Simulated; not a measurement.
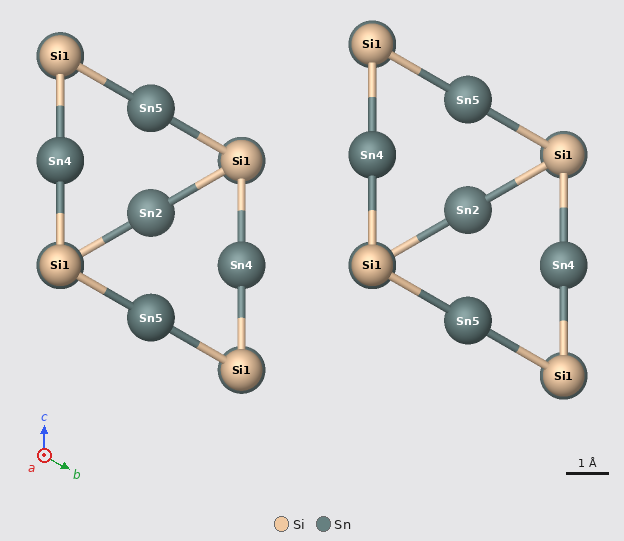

Two geometries of solid SiSn4 (a generated structure, set up in Im-3m) (coarse preliminary run), drawn at one scale. One is the start of a relaxation, the other its converged end. The picture is a ball-and-stick view of the cell of the calculation, seen along the a axis.

Theory: DFT PBE, scalar-relativistic, plane waves, PAW. Settings: plane-wave cutoff 420 eV; k-point mesh 4 × 4 × 4; occupations gaussian; smearing width 0.1 eV; no spin polarisation; cell and atoms relaxed; force threshold 0.04 eV/Å; at most 70 steps.

> Which geometry has the lower energy?

The right one is the relaxed one. Over 2 accepted moves (3 points after the start) the energy falls by 125 meV per atom. All forces vanish by symmetry, so only the cell relaxes. The pressure goes from 10.57 to 0.23 GPa. The SCF was repeated once at an unchanged geometry on a basis and grid sized afresh for the cell, which shifted the energy by 1.0 meV per atom at most. The atoms keep their places relative to the cell (all moves are under 0.005 Å). Cell: a = b = c 5.403 → 5.705 Å (+5.6 %). Volume +17.7 %. Some distances before and after: Si–Sn 2.702 → 2.852 Å. The space group stays Im-3m (No. 229). The run took 7.3 s on 1 thread of Intel(R) Xeon(R) Platinum 8488C (Sapphire Rapids), with other jobs on the host, peak memory 0.42 GiB.
